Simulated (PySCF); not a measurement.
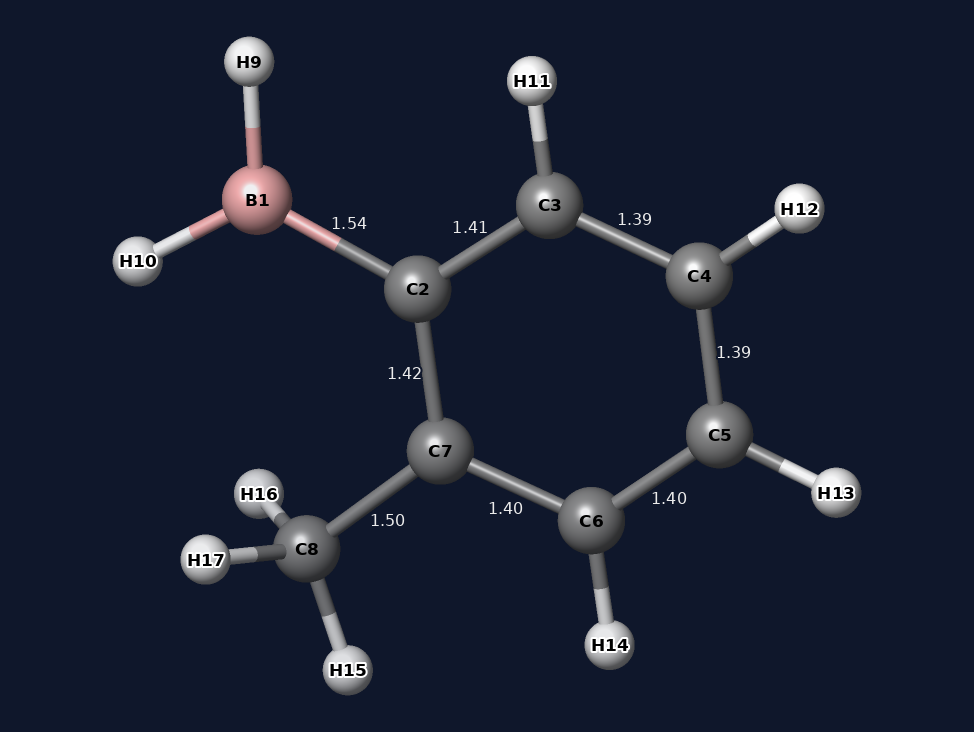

Bond lengths are marked in Å; every bond is drawn as one stick. Computed geometry: PBE0-D3(BJ)/def2-SVP optimisation. No frequency run is at hand to confirm it as a minimum.

### Assign a bond order to each marked bond.

B1–C2 single; C2–C3 aromatic; C2–C7 aromatic; C3–C4 aromatic; C4–C5 aromatic; C5–C6 aromatic; C6–C7 aromatic; C7–C8 single.

### Give the structure as SMILES.

Bc1ccccc1C

The PBE0-D3(BJ)/def2-SVP geometry optimisation behind this (17 atoms in its input) needed 57 s on one thread (processor not recorded).
